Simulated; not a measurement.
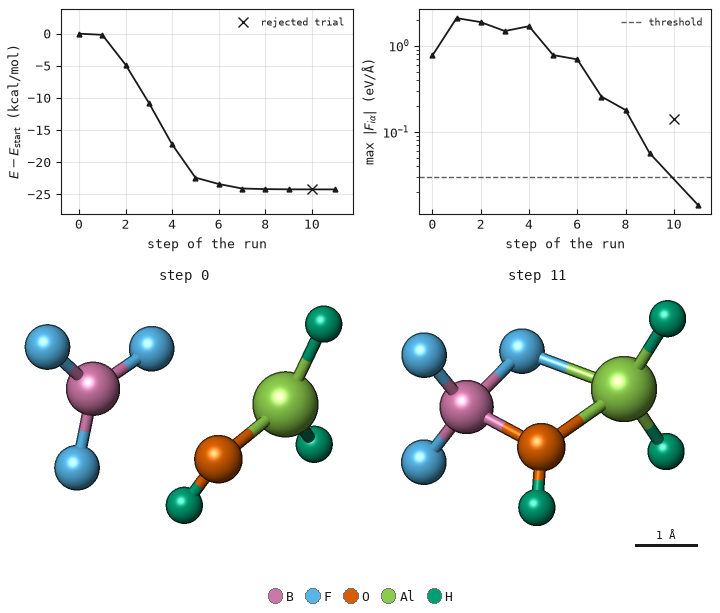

First and last geometry of a relaxation of AlBH$_{3}$OF$_{3}$, with the history of the run. Style: ball-and-stick. Shown face on.

The run was meant to prepare an end point of a later path (reaction) calculation, from a guessed geometry; whether the relaxed structure still is that end point isn't judged here.

Theory: RKS BLYP-D4/def2-SVP. Set-up: no spin polarisation; force threshold 0.03 eV/Å; at most 50 steps.

Did the run converge, and what did it change?

Answer. It converged. The atom that moves furthest after the best rigid fit is the O atom (0.57 Å). By element the largest moves are O 0.57 Å, B 0.51 Å, F 0.44 Å, Al 0.39 Å, H 0.20 Å. Near-neighbour distances that change, for instance: B–O 2.596 → 1.531 Å, Al–F 2.483 → 1.868 Å, Al–B 3.116 → 2.578 Å, B–F 1.357 → 1.600 Å. New bonds form, among them: Al–F (2.48 → 1.87 Å), B–O (2.60 → 1.53 Å). Among the angles between lasting bonds that change: F–B–F 119.8° → 107.3°, O–Al–H 119.9° → 109.2°, F–B–F 119.0° → 108.6°. Among other motions, torsion angles change about Al–O by about 45°. Over 10 accepted moves (11 points after the start) the energy falls by 24.2 kcal/mol. The largest force component goes from 0.77 to 0.014 eV/Å. The line search rejected the trial step at point 10 of the run, counted from 0.

```json
{"step": "0", "E − E(0), kcal/mol": "0.00", "largest force component, eV/Å": "0.7691", "note": ""}
{"step": "1", "E − E(0), kcal/mol": "-0.18", "largest force component, eV/Å": "2.0840", "note": ""}
{"step": "2", "E − E(0), kcal/mol": "-4.83", "largest force component, eV/Å": "1.8728", "note": ""}
{"step": "3", "E − E(0), kcal/mol": "-10.76", "largest force component, eV/Å": "1.4755", "note": ""}
{"step": "4", "E − E(0), kcal/mol": "-17.23", "largest force component, eV/Å": "1.6790", "note": ""}
{"step": "5", "E − E(0), kcal/mol": "-22.40", "largest force component, eV/Å": "0.7774", "note": ""}
{"step": "6", "E − E(0), kcal/mol": "-23.39", "largest force component, eV/Å": "0.6934", "note": ""}
{"step": "7", "E − E(0), kcal/mol": "-24.09", "largest force component, eV/Å": "0.2574", "note": ""}
{"step": "8", "E − E(0), kcal/mol": "-24.18", "largest force component, eV/Å": "0.1796", "note": ""}
{"step": "9", "E − E(0), kcal/mol": "-24.22", "largest force component, eV/Å": "0.0567", "note": ""}
{"step": "10", "E − E(0), kcal/mol": "-24.19", "largest force component, eV/Å": "0.1409", "note": "rejected"}
{"step": "11", "E − E(0), kcal/mol": "-24.23", "largest force component, eV/Å": "0.0143", "note": ""}
```

A run of the BLYP-D4/def2-SVP relaxation behind this (9 atoms in its input) took 25 s of wall time on 2 threads of Arm Neoverse V2, with a peak memory of 0.16 GiB. Command: `dft run input.yaml --threads 2 --pin off --max-ram 3072MiB --backend cpu --events-out ev --progress --plain --runs-dir out`. The host was shared with other jobs. The program was a development build.
